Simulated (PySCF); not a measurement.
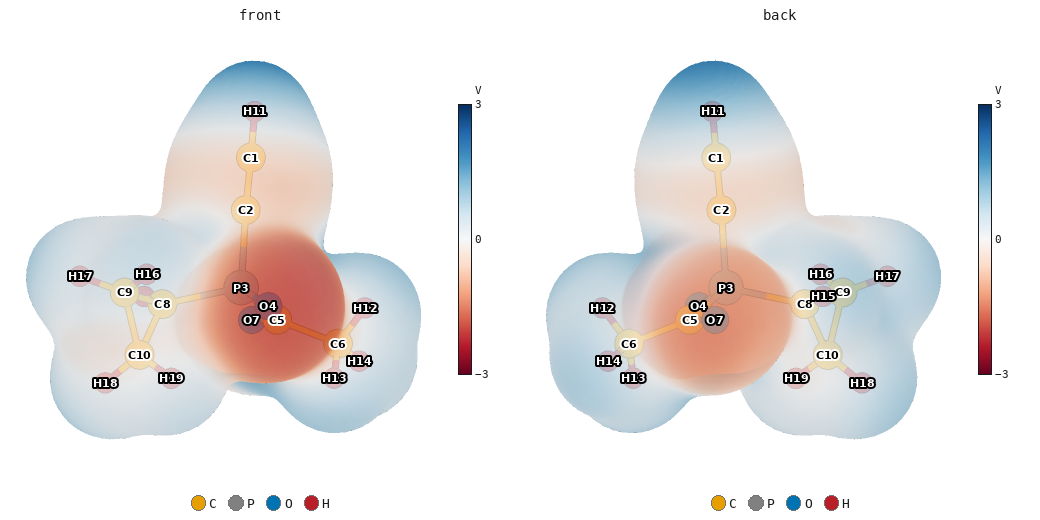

The picture shows: C$_{7}$H$_{9}$O$_{2}$P. The electrostatic potential painted on the density surface at 0.002 e/bohr³, seen from the front and from behind; the colour scale runs from red (negative) to blue (positive).

Geometry: GFN2-xTB.

These are results of PBE0/pcSseg-1, SCF density, gas phase, non-relativistic in PySCF, not measurements.

```xyz
19

C    -1.0611    0.8852   -2.9122
C    -0.6138    0.6876   -1.8147
P     0.0855    0.4643   -0.1976
O     0.3255    1.7041    0.5484
C     1.6366   -0.5187   -0.6066
C     2.8722    0.3021   -0.4810
O     1.5730   -1.6741   -0.9229
C    -1.0274   -0.7352    0.5875
C    -2.2522   -0.1503    1.2305
C    -1.1309   -0.6381    2.0811
H    -1.4655    1.0437   -3.8704
H     2.7682    1.1803   -1.1195
H     2.9335    0.6670    0.5449
H     3.7641   -0.2625   -0.7419
H    -1.0821   -1.7027    0.1083
H    -2.3899    0.9193    1.1526
H    -3.1694   -0.7187    1.1906
H    -1.2546   -1.5516    2.6429
H    -0.5214    0.1076    2.5725
```

> Describe the electrostatic potential map.

The most negative region (about −2.0 V, or −46 kcal/mol for a unit charge) lies over O4, the most positive (about +1.9 V, or +44 kcal/mol for a unit charge) over H11. O4 is a likely acceptor of a hydrogen bond.

Time and hardware: the PBE0/pcSseg-1 NMR shielding run behind this (19 atoms in its input) took 70 s of wall time on one thread of Intel Xeon Platinum 8375C, with a peak memory of 1.1 GiB. The host was shared with other jobs, which can slow a run.
